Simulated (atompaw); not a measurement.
**Pa: pseudopotential generation**

Protactinium (Pa, Z = 91), core [Xe] 4f14 5d10, reference valence 5f2 6s2 6p6 6d1 7s1 7p0 (an ion of charge +1), valence charge 13. Level asked for: PAW (atompaw) potential, LDA (PW92), scalar-relativistic, made with atompaw 4.2.0.5.

## The input
```
Pa 91
LDA-PW scalarrelativistic loggrid 2001 logderivrange -6 5 276
7 7 6 5 0 0
7 0 1
7 1 0
6 2 1
5 3 2
0 0 0
c
c
c
c
c
v
v
c
c
c
c
v
v
c
c
c
v
c
v
3
2.85 2.35 2.10 2.65
n
n
y
0.9
n
y
1.3
n
custom rrkj gramschmidtortho sinc
bessel
2.55
2.85
2.85
2.80
2.85
2.85
2.20
2.85
```

The lines that ask for output files, and the closing END, are left off the end of the input.

Run as:
```bash
atompaw < Pa.input > Pa.log
```

## Output
```
 Completed calculations for Pa (AE)

 Exchange-correlation type: LDA, Perdew-Wang correlation

 Radial integration grid is logarithmic
 r0 =   7.6178356E-05 h =   6.9322304E-03   n =      2001 rmax =   8.0000000E+01

 Scalar relativistic calculation

 AEatom converged in  42 iterations
   nz     =  91.00
   delta  =       3.270912598436E-15

 All Electron Orbital energies:
  n  l      occupancy      energy
  1  0      2.0000000E+00 -8.3036168E+03
  2  0      2.0000000E+00 -1.5465030E+03
  3  0      2.0000000E+00 -3.8924581E+02
  4  0      2.0000000E+00 -9.8699149E+01
  5  0      2.0000000E+00 -2.2104685E+01
  6  0      2.0000000E+00 -3.8174348E+00
  7  0      1.0000000E+00 -6.9010380E-01
  2  1      6.0000000E+00 -1.2893638E+03
  3  1      6.0000000E+00 -3.1770940E+02
  4  1      6.0000000E+00 -7.5329184E+01
  5  1      6.0000000E+00 -1.4911843E+01
  6  1      6.0000000E+00 -2.0976454E+00
  7  1      0.0000000E+00 -3.9981100E-01
  3  2      1.0000000E+01 -2.5470553E+02
  4  2      1.0000000E+01 -5.1506310E+01
  5  2      1.0000000E+01 -7.2877387E+00
  6  2      1.0000000E+00 -5.8955593E-01
  4  3      1.4000000E+01 -2.6105586E+01
  5  3      2.0000000E+00 -6.2293884E-01

 Total energy
   Total                    :   -54384.02081033892318

 ---
 Completed calculations for Pa (SC)

 Exchange-correlation type: LDA, Perdew-Wang correlation

 Radial integration grid is logarithmic
 r0 =   7.6178356E-05 h =   6.9322304E-03   n =      2001 rmax =   8.0000000E+01

 Scalar relativistic calculation

 SCatom converged in   4 iterations
   nz     =  91.00
   delta  =       8.253266292025E-16

 Valence Electron Orbital energies:
  n  l      occupancy      energy
   6  0      2.0000000E+00 -3.8174348E+00
   7  0      1.0000000E+00 -6.9010380E-01
   6  1      6.0000000E+00 -2.0976454E+00
   7  1      0.0000000E+00 -3.9981100E-01
   6  2      1.0000000E+00 -5.8955593E-01
   5  3      2.0000000E+00 -6.2293885E-01

 Total energy
   Total                    :   -54384.02081035310403
   Valence                  :     -968.03586566100887

 PAW parameters:
       lmax =            3
         rc =    2.8507954230830941
        irc =         1520
   rc_shape =    2.3641589395233007
    rc_vloc =    2.1013298032022694
    rc_core =    2.6598609026590951
   Vloc: truncated form - Vps(r)=A.sin(qr)/r for r<rc
   Projector type: RRKJ pseudization + Gram-Schmidt ortho.
   Sinc^2 compensation charge shape zeroed at   2.3642E+00

 Number of basis functions     8
 No.   n  nodes  l      Energy         Cp coeff         Occ
  1    6    5    0   -0.3817435E+01  0.1000000E+01  0.2000000E+01
  2    7    6    0   -0.6901038E+00 -0.4330389E+00  0.1000000E+01
  3    6    4    1   -0.2097645E+01  0.1000000E+01  0.6000000E+01
  4    7    5    1   -0.3998110E+00 -0.1961513E+01  0.0000000E+00
  5    6    3    2   -0.5895559E+00  0.1000000E+01  0.1000000E+01
  6  999    4    2    0.9000000E+00  0.3810090E-01  0.0000000E+00
  7    5    1    3   -0.6229388E+00  0.1000000E+01  0.2000000E+01
  8  999    2    3    0.1300000E+01  0.6351073E+00  0.0000000E+00

 Eigenvalues of overlap operator (in the basis of projectors):
    1       -3.23180514E-02
    2        4.31003904E-03
    3        9.74593612E-02
    4        1.10477545E+00
    5        3.00800856E+00
    6        3.45356021E+00
    7        2.20579544E+01
    8        1.03639454E+02

The overlap operator has at least one negative eigenvalue!
It might be not positive definite...
Program is stopping.
This probably means that your projectors are too similar
or that your PAW basis is incomplete.
Advice: try to change your input parameters (f.i. : reference energies).
```

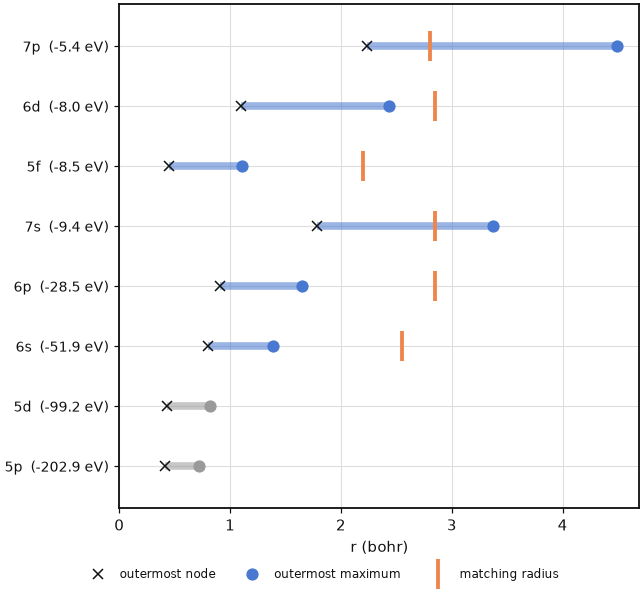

Fig. 1: Outer shells of the all-electron reference atom: each bar runs from the outermost node (or the nucleus) to the outermost maximum of u(r); the tick is the radius chosen for the pseudo-wave. Shells without a tick have no pseudo-wave of their own. Levels, nodes and maxima are from ld1.x, scalar-relativistic.

- Radii against the shells: 6s: 2.55 bohr, outside the maximum; 6p: 2.85 bohr, outside the maximum; 7s: 2.85 bohr, between node and maximum; 5f: 2.20 bohr, outside the maximum; 6d: 2.85 bohr, outside the maximum; 7p: 2.80 bohr, between node and maximum.

## Outcome

- outcome: ended with an error
- hardware: 1 CPU thread, shared host
- wall time: 18 s

## Diagnosis

The generator stopped with the message “atompaw: The overlap operator has at least one negative eigenvalue!”. In words: the overlap operator built from these waves and projectors is not positive definite.
